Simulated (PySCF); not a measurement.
# BAt (charge +1, doublet): what the fields show

```tsv
atom	x (Å)	y (Å)	z (Å)
B	0.0000	0.0000	-1.9602
At	0.0000	0.0000	0.1028
```

Core potentials replace the inner electrons of At.

Computed with PBE0/def2-SVPD, non-relativistic Hamiltonian with scalar-relativistic core potentials where named, at a bond length of 2.063 Å (PySCF 2.14.0).

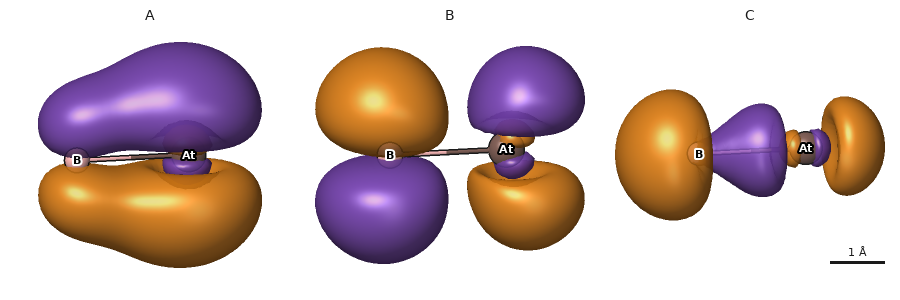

Figure 1. Three frontier α-spin orbitals, each drawn at the value that holds 80 % of its norm (orange and purple are the two phases), in no order; of a degenerate pair one member is drawn.

Q: Name the orbitals and rank them from lowest to highest energy.

A: Orbital C: σ, occupied in this spin, −15.32 eV; mainly on B (75 %).
Orbital A: π, occupied in this spin, −14.96 eV; mainly on At (80 %).
Orbital B: π, empty in this spin, −9.37 eV; antibonding, with a node between the atoms.

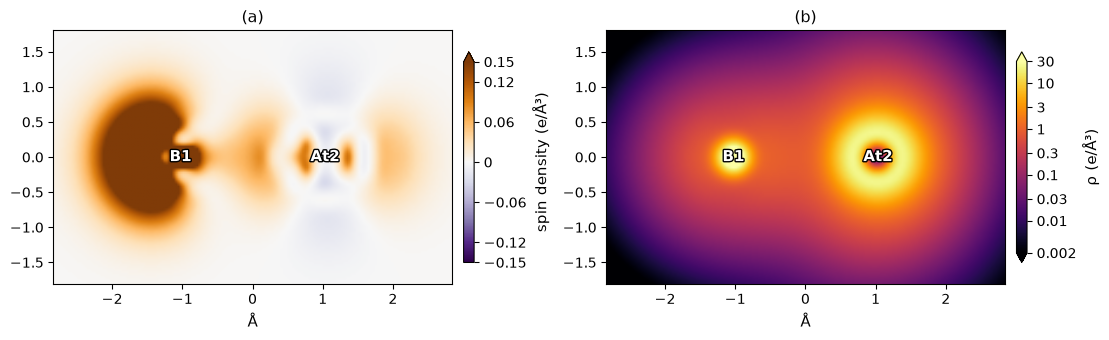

Figure 2. (a) spin density (α minus β); (b) electron density on a plane that holds the molecular axis.

Q: Describe what can be read from this map.

A: Atoms in the plane: B and At.
B–At (2.06 Å): the density is about 0.94 e/Å³ at the midpoint.
The unpaired spin (1 electron) lies mostly on B1 (about 0.9) and At2 (about 0.1), in electrons by Hirshfeld's partition.

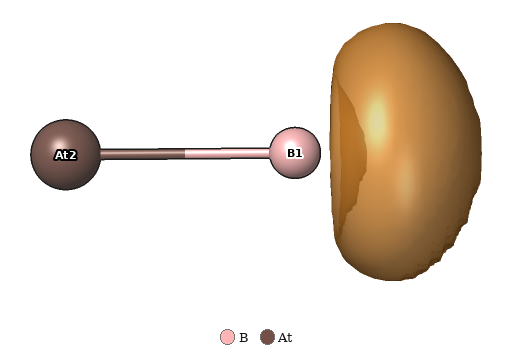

Figure 3. Isosurface of the ELF at 0.9 (orange), seen from one side. Only the valence region is drawn (cores and ρ < 0.01 e/Å³ removed).

Q: What do the ELF domains correspond to?

A: At this value the surface marks out one lobe on B, pointing away from the bonds (non-bonding electrons). Along the contacts the grid gives the following. B–At (2.06 Å): the ELF peaks at about 0.85 between the atoms; localised, covalent bonding.
